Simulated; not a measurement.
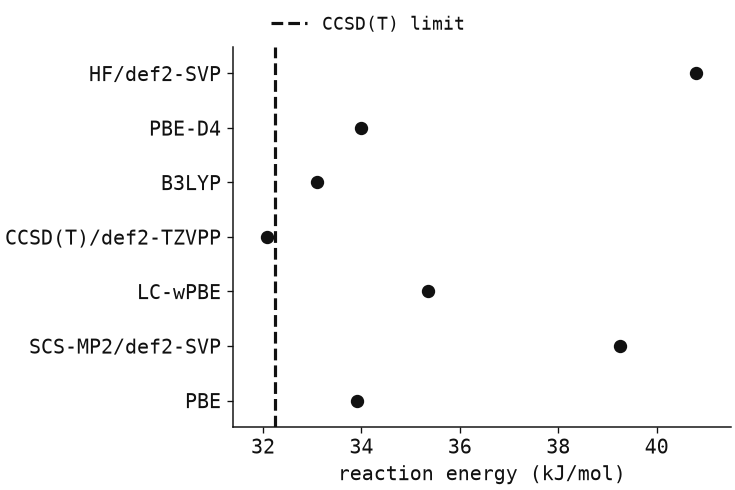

Electronic reaction energy of C₂H₆SSi (S[SiH]1CC1) + ZrCl₃F ([F][Zr]([Cl])([Cl])[Cl]) → C₂H₅ClSi (Cl[SiH]1CC1) + ZrHSCl₂F ([F][Zr]([SH])([Cl])[Cl]) (SMILES in brackets) at several levels (functionals in def2-TZVPP unless a basis is named), isolated molecules at PBE0-D4 triple-zeta geometries, minima by their frequencies, no zero-point or thermal terms. The line is frozen-core CCSD(T) at the basis limit (MP2 extrapolated from triple and quadruple zeta, plus CCSD(T) less MP2 in a smaller set). No dispersion term is added to B3LYP, LC-wPBE and PBE. The distance of HF/def2-SVP, CCSD(T)/def2-TZVPP and SCS-MP2/def2-SVP to the limit includes basis error. Core potentials past Kr.

Question: What range do the values span, the line included?

Answer: From 32.1 kJ/mol (CCSD(T)/def2-TZVPP) to 40.8 kJ/mol (HF/def2-SVP).

Question: Give the values.

Answer:
| level | kJ/mol | less CCSD(T) limit |
| --- | --- | --- |
| HF/def2-SVP | 40.8 | 8.6 |
| PBE-D4 | 34.0 | 1.7 |
| B3LYP | 33.1 | 0.9 |
| CCSD(T)/def2-TZVPP | 32.1 | −0.2 |
| LC-wPBE | 35.4 | 3.1 |
| SCS-MP2/def2-SVP | 39.3 | 7.0 |
| PBE | 33.9 | 1.7 |
| CCSD(T) limit | 32.2 | 0.0 |

Caveats: outer-core shells are correlated without core-valence functions, which makes the correlated values less sure.
